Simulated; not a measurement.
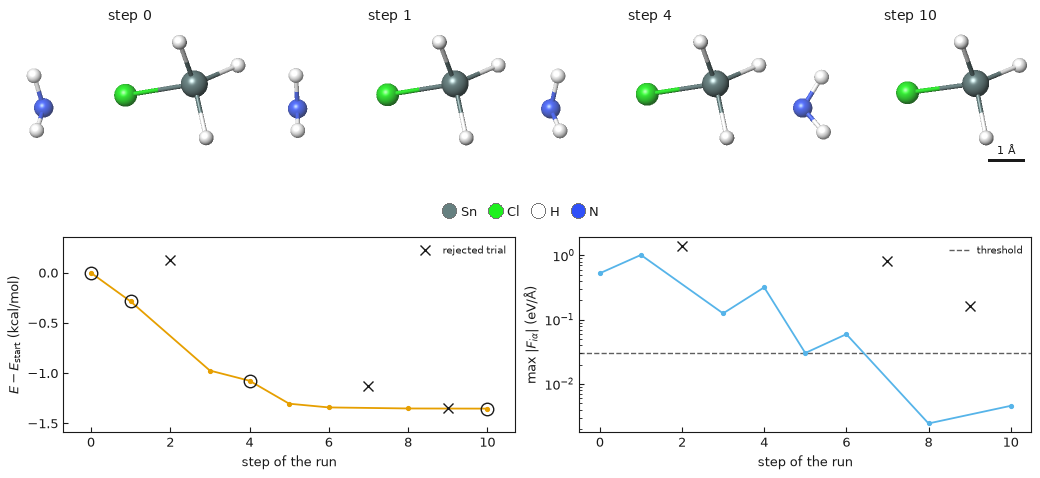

Frames of a relaxation of SnNH5Cl (multiplicity 2), marked on the history of the run. A ball-and-stick model, seen at a tilt.

The run was meant to prepare an end point of a later path (reaction) calculation, from a guessed geometry; whether the relaxed structure still is that end point isn't judged here.

Computed with an electronic-structure code, UKS PBE0-D4/def2-SVP. Set-up: collinear spin; force threshold 0.03 eV/Å; at most 50 steps.

**What happens along the run?**

The N atom moves most after the best rigid fit: 0.60 Å. By element the largest moves are N 0.60 Å, H 0.25 Å, Cl 0.10 Å, Sn 0.05 Å. Near-neighbour distances that change, for instance: Cl–Sn 2.395 → 2.367 Å, H–N 1.021 → 1.034 Å. The energy falls by 1.35 kcal/mol in 7 accepted moves (10 points after the start). The largest force component goes from 0.53 to 0.0046 eV/Å. The line search rejected the trial steps at points 2, 7, 9 of the run, counted from 0. The forces were under the threshold at step 8 (counted from 0), but the run went on from there. From step 0 to 1: the N atom moves most (0.19 Å), energy −0.28 kcal/mol. From step 1 to 4: the N atom moves most (0.19 Å), energy −0.79 kcal/mol. From step 4 to 10: the N atom moves most (0.28 Å), energy −0.28 kcal/mol.

```tsv
step	E − E(0), kcal/mol	largest force component, eV/Å	note
0	0.00	0.5284	
1	-0.28	1.0182	
2	0.12	1.4213	rejected
3	-0.97	0.1254	
4	-1.07	0.3191	
5	-1.30	0.0304	
6	-1.34	0.0596	
7	-1.13	0.8093	rejected
8	-1.35	0.0024	
9	-1.34	0.1611	rejected
10	-1.35	0.0046
```

Limits of the set-up: the start holds two separate molecules, 2.9 Å apart at their closest, whose relative position is a soft coordinate.

Timing: the PBE0-D4/def2-SVP relaxation behind this (8 atoms in its input) needed 23 s of wall time on 2 threads of Intel Xeon 6975P-C (Granite Rapids), with a peak memory of 0.25 GiB. Launch command: `dft run input.yaml --threads 2 --pin off --max-ram 3072MiB --backend cpu --events-out ev --progress --plain --runs-dir out`. The host was shared, and the program was a development build.
